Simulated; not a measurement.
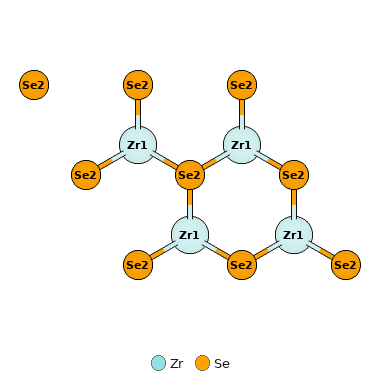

The system is F on a two-dimensional sheet of ZrSe₂ of the 1H type (3 atoms of substrate and one adsorbate in a 1 × 1 cell); the picture shows it without the atoms that are moved over the map. 
- F is moved over the surface cell; relaxed at each place: the height of the adsorbate's atoms; substrate rigid; the origin of the map has the adsorbate above Se2.
- Places are given modulo a cell vector. The map is drawn in real space over the plane of the surface.
- Grid: 6 × 6 points; 10 points were computed and 26 follow by symmetry.
- All energies are given in eV relative to the lowest grid point.
- At some places the adsorbate sinks to or below the level of the top layer. The magnetic moment jumps between some neighbouring points. With one adsorbate in each 1 × 1 cell, its nearest image is 3.7 Å away, so neighbouring adsorbates interact.
- Theory: DFT PBE+D3(BJ), scalar-relativistic, plane waves, PAW. Settings: cutoff 420 eV, k-mesh 9×9×1, gaussian smearing 0.05 eV, spin-polarised.

Range: position of F4 along the first surface vector from 0.000 to 0.833; position of F4 along the second surface vector from 0.000 to 0.833.

Question: Predict the map.

Answer: The lowest grid point is at a place at or below the level of the top layer, (2/6, 4/6) of the cell vectors. The highest grid point, a bridge site between two Se atoms, (0/6, 3/6) of the cell vectors, lies 1.81 eV above the lowest. At the lowest point the adsorbate has 3 Zr at 2.12 Å as nearest neighbours, at the highest 2 Se at 2.24 Å. Its relaxed height above the top atom is −1.69 Å at the lowest and 1.28 Å at the highest point.

| second ↓, first → | 0/6 | 1/6 | 2/6 | 3/6 | 4/6 | 5/6 |
| --- | --- | --- | --- | --- | --- | --- |
| 5/6 | 1.16 | 1.32 | 1.77 | 1.77 | 1.32 | 1.16 |
| 4/6 | 1.41 | 1.77 | 0.00 | 1.77 | 1.41 | 1.30 |
| 3/6 | 1.81 | 1.77 | 1.77 | 1.81 | 1.58 | 1.58 |
| 2/6 | 1.41 | 1.32 | 1.41 | 1.58 | 1.71 | 1.58 |
| 1/6 | 1.16 | 1.16 | 1.30 | 1.58 | 1.58 | 1.30 |
| 0/6 | 1.08 | 1.16 | 1.41 | 1.81 | 1.41 | 1.16 |

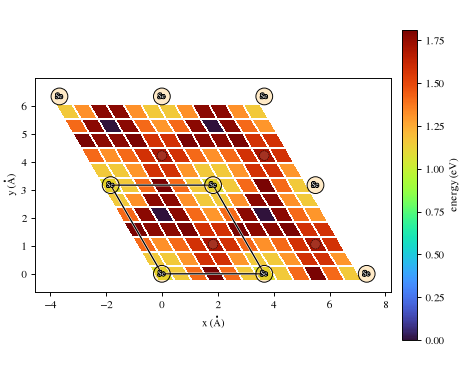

The picture shows one coloured cell a grid point, labelled circles for the atoms of the top layer and small ones for the second layer, the outline of one cell of the 2 × 2 shown.

Each point was launched as `dft run input.yaml --threads 1 --pin off --max-ram 3072MiB --backend cpu --events-out ev --progress --plain --runs-dir out`. The whole map (10 points run) took 38 min on 1 thread of Arm Neoverse V1, with other jobs on the host.

PAW datasets: the set soft_1.
